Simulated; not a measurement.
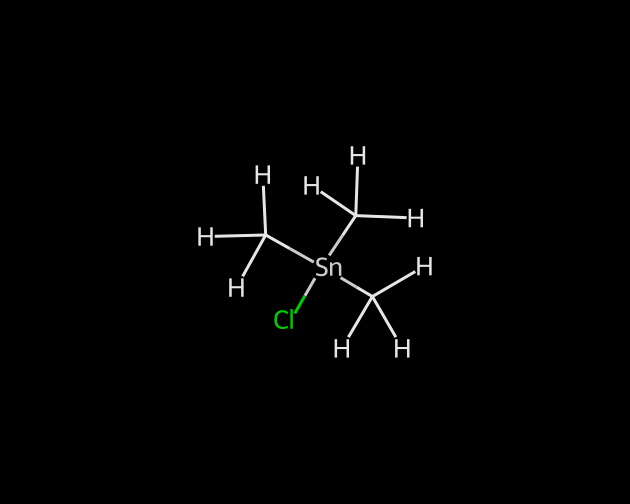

Structural formula above. Computed geometry: PBE0-D4/def2-TZVP optimisation.

What does the molecule look like in three dimensions?

It has 14 atoms: 3 carbon, 9 hydrogen, 1 chlorine and 1 tin (C3H9ClSn). SMILES: `[CH3][Sn]([CH3])([CH3])[Cl]`. The point group is C3v. Coordination: 3 C tetrahedral; 1 Sn tetrahedral.

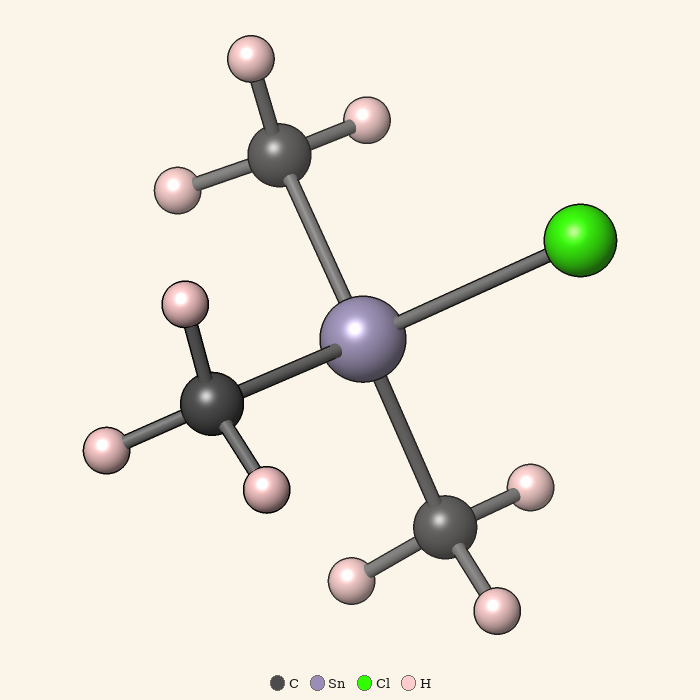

Cost: the PBE0-D4/def2-TZVP relaxation behind this (14 atoms in its input) needed 26 s on one NVIDIA H100 GPU, with 2 threads of AMD EPYC 7R13. The host and GPU were shared, and the program was a development build.
